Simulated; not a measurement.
# What other settings do to the phonons of MgHF (built on the sites of a database entry of BaHI)

Aim: a phonon run on MgHF (built on the sites of a database entry of BaHI) at the usual settings, then tests of other inputs against it.

Main program and level: unnamed code; DFT PBEsol, scalar-relativistic, plane waves, PAW.

The structure was built from a prototype and need not be the compound's stable phase.

### Step 1. Set-up

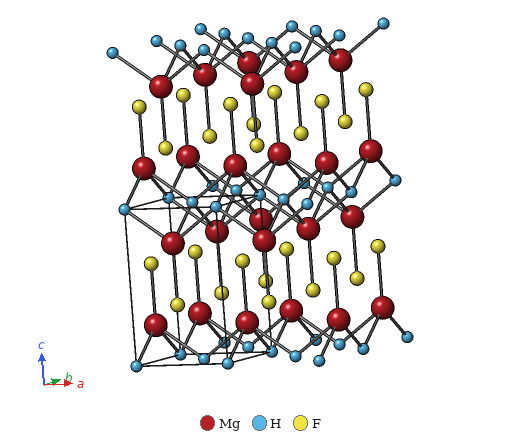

Start, viewed slightly off an axis; magnesium red, hydrogen blue, fluorine yellow. 2×2×2 cells are drawn. Some periodic images of atoms are drawn too.

### Step 2. Linear response at the zone centre

The cell comes from relaxations at this level that are not shown. The zone centre comes first: it holds the modes that light can see, as far as symmetry allows. The response to a homogeneous field gives the Born charges and the dielectric tensor, and its change with displacement the Raman tensors.

input.yaml

```yaml
crystal:
  lattice:
    - [3.2471482844, 0.0, 0.0]
    - [0.0, 3.2471482844, 0.0]
    - [0.0, 0.0, 5.0382183931]
  atoms:
    - { symbol: Mg, position: [0.0, 0.5, 0.2243332709] }
    - { symbol: Mg, position: [0.5, 0.0, 0.7756667291] }
    - { symbol: H, position: [0.0, 0.0, 0.0] }
    - { symbol: H, position: [0.5, 0.5, 0.0] }
    - { symbol: F, position: [0.0, 0.5, 0.6168861077] }
    - { symbol: F, position: [0.5, 0.0, 0.3831138923] }
kpoints:
  mp_grid: { grid: [8, 8, 6] }
hamiltonian:
  xc: pbesol
scf:
  occupations: { method: fixed }
output:
  eigenvalues: true
phonons:
  method: dfpt
  dielectric: true
  rigid_motions: translations
  raman: true
```

Run with:

```bash
dft run input.yaml --threads 8 --pin off --max-ram 14336MiB --backend cpu --events-out ev --progress --plain --runs-dir out
```

Numbers of over 12 decimals in the logs are rounded to 6 here.

Output:

```text
Engine: dft, x86_64-unknown-linux-gnu
Pseudopotentials: kind: paw
Pseudopotential: Mg, paw, valence charge 10, recommended cutoff 420 eV (normal), Mg.paw
Pseudopotential: H, paw, valence charge 1, recommended cutoff 420 eV (normal), H.paw
Pseudopotential: F, paw, valence charge 7, recommended cutoff 420 eV (normal), F.paw
Functional definition: PBEsol
  exchange = pbesol_x
  correlation = pbesol_c
Crystal: 6 atoms, lattice volume = 53.123 Å³
Basis set: ecut = 420 eV, 1057 PW (Γ), exchange–correlation on 48×48×72 points (8 copies of the dense FFT grid, shifted against one another)
Bands: 24, of which v1, the nominal top of the filled ones, is band 18 counted from 1 (17 counted from 0)
Symmetry: 16 space group operations
k-points: 130 of 384 (irreducible under 2 space group operations, time reversal used)
Non-local potential: Mg, projectors of the file, l = 0: 3, l = 1: 2, l = 2: 1
Non-local potential: H, projectors of the file, l = 0: 2, l = 1: 1
Non-local potential: F, projectors of the file, l = 0: 2, l = 1: 2, l = 2: 1
PAW form: soft (Blöchl's): semilocal exchange-correlation on the pseudo side does not see the compensation charge
PAW frozen core: Mg, regenerated for the run's functional, and the local potential with it (the file was generated under x = pbe(κ = 0.804, μ = 0.219515), c = pbe(β = 0.066725))
PAW frozen core: F, regenerated for the run's functional, and the local potential with it (the file was generated under x = pbe(κ = 0.804, μ = 0.219515), c = pbe(β = 0.066725))
PAW one-centre angular grid: Mg, 110 points (default); XC on 64 Gauss nodes
PAW one-centre angular grid: H, 110 points (default); XC on 64 Gauss nodes
PAW one-centre angular grid: F, 110 points (default); XC on 64 Gauss nodes
Initial density: superposition of atomic densities (neutral atoms: chi_scale 0, normalization atom), corrected by the library's trained network
Initial wavefunctions: pseudopotential atomic-orbital guess
Functional: x = pbesol(κ = 0.804, μ = 0.123457), c = pbesol(β = 0.046)
SCF iter   1: F=—  HF=-5460.705055 eV  |F-HF|=—  |Δ(HF+E_count)|=         —  Δρ=1.26e-2  dr2=4.56e-2  ethr=1.77e-3  ⟨swp⟩=4.9  Hψ=12475  notcnv=0  defer=509
preconditioner: auto → none  [insulator: Δε(μ)=0.999 eV  Ē_g=12.724 eV  n_scr=16 (ndim 8)  ℏωp=20.4 eV  f_vac=0.000  ε∞_Penn≈3.6]
SCF iter   2: F=—  HF=-5460.693428 eV  |F-HF|=—  |Δ(HF+E_count)|=   1.16e-2  Δρ=5.24e-3  dr2=9.14e-3  ethr=1.27e-4  ⟨swp⟩=2.0  Hψ=5726  notcnv=0  defer=515
SCF iter   3: F=—  HF=-5460.690558 eV  |F-HF|=—  |Δ(HF+E_count)|=   2.87e-3  Δρ=1.30e-3  dr2=3.96e-4  ethr=2.54e-5  ⟨swp⟩=2.0  Hψ=4461  notcnv=0  defer=519
SCF iter   4: F=—  HF=-5460.690502 eV  |F-HF|=—  |Δ(HF+E_count)|=   5.60e-5  Δρ=2.29e-4  dr2=9.04e-6  ethr=1.10e-6  ⟨swp⟩=2.0  Hψ=5253  notcnv=0  defer=519
SCF iter   5: F=—  HF=-5460.690508 eV  |F-HF|=—  |Δ(HF+E_count)|=   5.80e-6  Δρ=3.33e-5  dr2=3.48e-7  ethr=2.51e-8  ⟨swp⟩=3.0  Hψ=5040  notcnv=0  defer=210
SCF iter   6: F=—  HF=-5460.690509 eV  |F-HF|=—  |Δ(HF+E_count)|=   1.10e-6  Δρ=6.83e-6  dr2=9.44e-9  ethr=9.67e-10  ⟨swp⟩=2.0  Hψ=5248  notcnv=0  defer=208
SCF iter   7: F=—  HF=-5460.690509 eV  |F-HF|=—  |Δ(HF+E_count)|=   6.05e-9  Δρ=1.20e-6  dr2=2.94e-10  ethr=2.62e-11  ⟨swp⟩=2.0  Hψ=5251  notcnv=0  defer=208
SCF iter   8: F=-5460.690509 eV  HF=-5460.690509 eV  |F-HF|=3.64e-12  |Δ(HF+E_count)|=  1.01e-10  Δρ=1.00e-7  dr2=2.48e-12  ethr=1.00e-12  ⟨swp⟩=11.3  Hψ=18813  notcnv=0
SCF 1 converged in 8 iterations: F = -5460.690509 eV  dr2 = 2.48e-12
  greatest PAW one-centre occupation: 1.000 electrons in one spin orbital (limit 2), on the Mg atom at site 1 (counted from 0), in its partial waves of l = 0
DFPT response loops at Γ: preconditioner auto → Resta (q_TF=auto, 2.557 Å⁻¹)  ε∞=7.7 (no band partly filled); β = 1.00, the filter's whole step (`scf.mixing.beta` (0.50) is not read by the response loops at its default; to damp them type it under 1.00, their step now; it binds the ground state too); Broyden in place of MSR1
── the response to a field inside a basis, on 12×12×8 k-points: an SCF that follows is theirs, and a resumed run solves both again ──
Bands: 19, of which v1, the nominal top of the filled ones, is band 18 counted from 1 (17 counted from 0)
k-points: 84 of 1152
Initial density: handed on by an earlier stage of this run
Initial wavefunctions: pseudopotential atomic-orbital guess (no wavefunctions were taken with the density)
Eigensolver: Dense (84 Hₖ)
SCF iter   1: F=—  HF=-5460.688449 eV  |F-HF|=—  |Δ(HF+E_count)|=         —  Δρ=6.44e-4  dr2=3.89e-5  ethr=1.00e-1
preconditioner: auto → none  [insulator: Δε(μ)=1.274 eV  Ē_g=9.346 eV  n_scr=16 (ndim 8)  ℏωp=20.4 eV  f_vac=0.000  ε∞_Penn≈5.8]
SCF iter   2: F=—  HF=-5460.688447 eV  |F-HF|=—  |Δ(HF+E_count)|=   2.77e-6  Δρ=2.52e-4  dr2=1.37e-5  ethr=1.08e-7
SCF iter   3: F=—  HF=-5460.688447 eV  |F-HF|=—  |Δ(HF+E_count)|=   1.71e-7  Δρ=1.44e-4  dr2=2.15e-6  ethr=3.81e-8
SCF iter   4: F=—  HF=-5460.688447 eV  |F-HF|=—  |Δ(HF+E_count)|=   1.40e-7  Δρ=9.47e-6  dr2=1.53e-8  ethr=5.97e-9
SCF iter   5: F=—  HF=-5460.688447 eV  |F-HF|=—  |Δ(HF+E_count)|=   9.62e-9  Δρ=1.91e-6  dr2=6.75e-10  ethr=4.24e-11
SCF iter   6: F=-5460.688447 eV  HF=-5460.688447 eV  |F-HF|=2.73e-12  |Δ(HF+E_count)|=  4.92e-10  Δρ=1.26e-7  dr2=4.55e-12  ethr=1.88e-12
SCF 1 converged in 6 iterations: F = -5460.688447 eV  dr2 = 4.55e-12
DFPT response loops at Γ: preconditioner auto → Resta (q_TF=auto, 2.557 Å⁻¹)  ε∞=6.9 (no band partly filled); β = 1.00, the filter's whole step (`scf.mixing.beta` (0.50) is not read by the response loops at its default; to damp them type it under 1.00, their step now; it binds the ground state too); Broyden in place of MSR1
DFPT response loops at Γ: mixed as the last ones told, above
SCF converged after 8 iterations
Free energy (F): -5460.690509 eV
Harris-Foulkes:  -5460.690509 eV  (|F-HF|=3.64e-12)
Internal energy: -5460.690509 eV  (E = F + TS)
E sigma→0 (E₀):  -5460.690509 eV
Fermi energy:    7.287067 eV
--- Per-component energies (eV) ---
  E_band       = -733.399303
  E_kinetic    = 597.140710
  E_local      = -4052.029115  (includes V_loc(G=0)·N_el)
  E_nonlocal   = 341.663599
  E_hartree    = 1435.657564
  E_xc         = -235.256331
  E_vxc        = -304.231183  (∫ρ·V_xc dr)
  E_paw        = -951.139708  (= ΣΔE_a)
  E_vpaw       = -187.259967  (= ΣTr[D̂ρ^β])
  E_aug_tail   = 0.001572  (compensation charges beyond the density's cutoff)
  E_ewald      = -2596.931410
  E_core_change = 0.202610  (= ΣΔE_core)
  E_smearing   = -0.000000  (= −TS)
  E_closure    = -0.000000  (closes the sum)
  Σ components = -5460.690509   (vs F -5460.690509, Δ=0.00e0)
--- Band table (eV; the first three rows and the last of 130) ---
  k-point 0: bands = [... 14 lower, 1.8331, 2.5411, 2.5411, 7.1969, 11.0421, 11.6901, 15.0137, 15.0137, ... 2 higher]
  k-point 1: bands = [... 14 lower, 2.0443, 2.5348, 2.5348, 7.2189, 9.8814, 12.9569, 14.9703, 14.9703, ... 2 higher]
  k-point 2: bands = [... 14 lower, 2.5201, 2.5219, 2.5219, 7.2640, 8.7603, 14.4323, 14.8880, 14.8880, ... 2 higher]
  k-point 129: bands = [... 14 lower, 1.6439, 1.6439, 4.5439, 4.5439, 10.6511, 10.6511, 14.7646, 14.7646, ... 2 higher]
--- Phonons (Γ-DFPT): 6 representative perturbations + reference, on 130 of 384 k-points (Σ response iterations 22) ---
  k mesh reduced under 2 symmetry operations, with k and −k counted as one. Each operation leaves every solved perturbation unchanged. A smaller set is not considered because the run solves the response to a homogeneous field
  ASR residual: 2.147e-4 → 0.000e0 eV/Å²; symmetrization residual: 1.599e-6 eV/Å²
  ASR residual per site (eV/Å²): 5.46e-5 5.46e-5 1.56e-5 1.56e-5 2.15e-4 2.15e-4
  Γ frequencies (cm⁻¹): -136.22 -136.22 0.00 0.00 0.00 109.40 109.40 290.56 290.56 382.36 396.39 432.35 865.30 913.07 913.07 1225.16 1348.00 1348.00
  ε∞ (high-frequency dielectric tensor):
        3.252389     0.000000     0.000000
        0.000000     3.252389     0.000000
        0.000000     0.000000     2.869794
  softest optical mode at Γ: -136.22 cm⁻¹; the repairs (sum rule, projections) moved no ω² at Γ by more than (3.46 cm⁻¹)²
  Born effective charges Z* (e; rows j = field, columns β = displacement):
    site 0:
         2.08259    0.00000    0.00000
         0.00000    2.08259   -0.00000
        -0.00000    0.00000    2.05988
    site 1:
         2.08259    0.00000   -0.00000
         0.00000    2.08259    0.00000
        -0.00000   -0.00000    2.05988
    site 2:
        -0.88629   -0.00000   -0.00000
        -0.00000   -0.88629    0.00000
        -0.00000   -0.00000   -0.60635
    site 3:
        -0.88629   -0.00000    0.00000
        -0.00000   -0.88629   -0.00000
        -0.00000    0.00000   -0.60635
    site 4:
        -1.19630   -0.00000   -0.00000
        -0.00000   -1.19630    0.00000
         0.00000    0.00000   -1.45353
    site 5:
        -1.19630   -0.00000    0.00000
        -0.00000   -1.19630   -0.00000
         0.00000   -0.00000   -1.45353
  Z* charge neutrality: 2.022e-3 e pre-enforcement
  solved inside a basis spanned on kpoints, on 12×12×8 k-points: ε∞ is read to err by 7.2e-3, Z* by 1.1e-2 e (field_mesh: kpoints solves on kpoints); Z* is corrected for what the basis lacks
  Raman tensors (in the event stream and the table raman_tensors.tsv): an entry may err by 2.3e-1 Å², one of the second-order susceptibility by 1.6e-19 pm/V (basis, points and sum rule); their sum over the sites missed zero by 2.359e-16 Å² ahead of its enforcement
  optical modes at Γ without the LO–TO term, one row a degenerate level:
      ω (cm⁻¹)  modes    IR ((D/Å)²/amu)  static Raman (Å⁴/amu)  depolarisation
       -136.22      2            16.3588                 0.0000               —
        109.40      2             0.0000                 1.4356           0.750
        290.56      2             0.0000                 0.0076           0.750
        382.36      1            14.0683                 0.0000               —
        396.39      1             0.0000                 1.2522           0.005
        432.35      1             0.0000                 3.9960           0.096
        865.30      1             0.0000                39.6266           0.750
        913.07      2            78.9753                 0.0000               —
       1225.16      1            15.9480                 0.0000               —
       1348.00      2             0.0000                 0.6725           0.750
  optical modes at Γ + LO–TO along q̂ = [1.0000, 0.0000, 0.0000]:
      ω (cm⁻¹)  modes    IR ((D/Å)²/amu)  static Raman (Å⁴/amu)  depolarisation
       -136.22      1             8.1794                 0.0000               —
        109.40      2             0.0000                 1.4356           0.750
        209.48      1             3.0359                 0.0000               —
        290.56      2             0.0000                 0.0076           0.750
        382.36      1            14.0683                 0.0000               —
        396.39      1             0.0000                 1.2522           0.005
        432.35      1             0.0000                 3.9960           0.096
        865.30      1             0.0000                39.6266           0.750
        913.07      1            39.4876                 0.0000               —
       1166.06      1            44.6311                 0.0000               —
       1225.16      1            15.9480                 0.0000               —
       1348.00      2             0.0000                 0.6725           0.750
  optical modes at Γ + LO–TO along q̂ = [0.0000, 1.0000, 0.0000]:
      ω (cm⁻¹)  modes    IR ((D/Å)²/amu)  static Raman (Å⁴/amu)  depolarisation
       -136.22      1             8.1794                 0.0000               —
        109.40      2             0.0000                 1.4356           0.750
        209.48      1             3.0359                 0.0000               —
        290.56      2             0.0000                 0.0076           0.750
        382.36      1            14.0683                 0.0000               —
        396.39      1             0.0000                 1.2522           0.005
        432.35      1             0.0000                 3.9960           0.096
        865.30      1             0.0000                39.6266           0.750
        913.07      1            39.4876                 0.0000               —
       1166.06      1            44.6311                 0.0000               —
       1225.16      1            15.9480                 0.0000               —
       1348.00      2             0.0000                 0.6725           0.750
  optical modes at Γ + LO–TO along q̂ = [0.0000, 0.0000, 1.0000]:
      ω (cm⁻¹)  modes    IR ((D/Å)²/amu)  static Raman (Å⁴/amu)  depolarisation
       -136.22      2            16.3588                 0.0000               —
        109.40      2             0.0000                 1.4356           0.750
        290.56      2             0.0000                 0.0076           0.750
        396.39      1             0.0000                 1.2522           0.005
        432.35      1             0.0000                 3.9960           0.096
        558.50      1             9.7592                 0.0000               —
        865.30      1             0.0000                39.6266           0.750
        913.07      2            78.9753                 0.0000               —
       1324.85      1            20.2571                 0.0000               —
       1348.00      2             0.0000                 0.6725           0.750
```

Wall time 33 s (8 threads of AMD EPYC 9R45, shared host); peak memory 1.7 GiB.

Reading the cycles: dr2 is the Hartree energy of the density residual (eV), the measure of convergence; HF is the Harris–Foulkes estimate of the energy, which meets the free energy F at convergence.

Numbers from this step:

```
gap on the k-mesh                                       : 1.013 eV
volume per atom                                         : 8.854 Å³
sum-rule residual before enforcement                    : 2.15e-4 eV/Å²
miss of the charge sum rule                             : 0.002022 e
estimated error of the dielectric tensor                : 0.007232
estimated error of the Born charges                     : 0.01108 e
point group                                             : 4/mmm
highest optical mode at the zone centre (no LO-TO term) : 1348 cm⁻¹
lowest optical zone-centre mode                         : -136.2 cm⁻¹
mean high-frequency dielectric constant                 : 3.125
largest Born charge (third of the trace)                : 2.075 e
top of the zone-centre spectrum with the field          : 1348 cm⁻¹
```

Without the LO-TO term. Patterns of degenerate modes are one choice out of their space. The modes at Γ (shares of kinetic energy by element, %) (negative means imaginary):

```
mode  frequency (cm⁻¹)  symmetry  Mg %  H %  F %
   1            -136.2        Eu    43    0   57
   2            -136.2        Eu    43    0   57
   3               0.0  acoustic    55    2   43
   4               0.0  acoustic    55    2   43
   5               0.0  acoustic    55    2   43
   6             109.4        Eg    93    0    6
   7             109.4        Eg    93    0    6
   8             290.6        Eg     7    0   93
   9             290.6        Eg     7    0   93
  10             382.4       A2u    44    0   55
  11             396.4       A1g    12    0   88
  12             432.4       A1g    88    0   12
  13             865.3       B1g     0  100    0
  14             913.1        Eu     3   97    0
  15             913.1        Eu     3   97    0
  16            1225.2       A2u     1   98    2
  17            1348.0        Eg     0  100    0
  18            1348.0        Eg     0  100    0
```

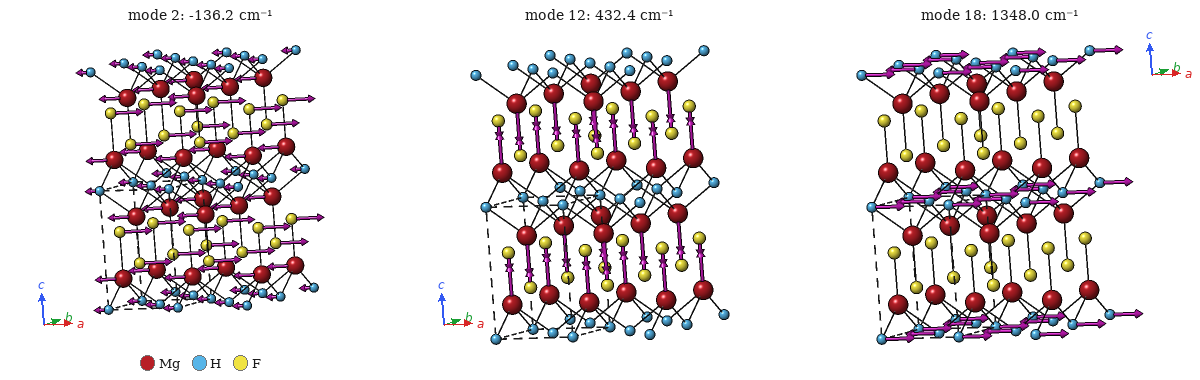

Displacement patterns of modes 2, 12 and 18 at Γ; arrows are exaggerated. 2×2×2 cells are drawn. Some periodic images of atoms are drawn too.

Before it was imposed, the acoustic sum rule was missed by 2.1e-4 eV/Å² and the charge sum rule by 0.0020 e. Small misses are needed for a sound result but don't prove that mesh and cutoff are converged. The lowest optical mode is imaginary, 136.2i cm⁻¹, so the energy falls along it.

(Continued in part 2 of 3.)

[Logs are printed without paths, hosts, clocks, repeated set-up lines and the standing remarks that a program may print on its own settings, such as how far it seeks lower states.]

[Hosts, paths, dates, database ids (printed as entryN), source tags and the programs' standing remarks are cut or masked in the printed files.]
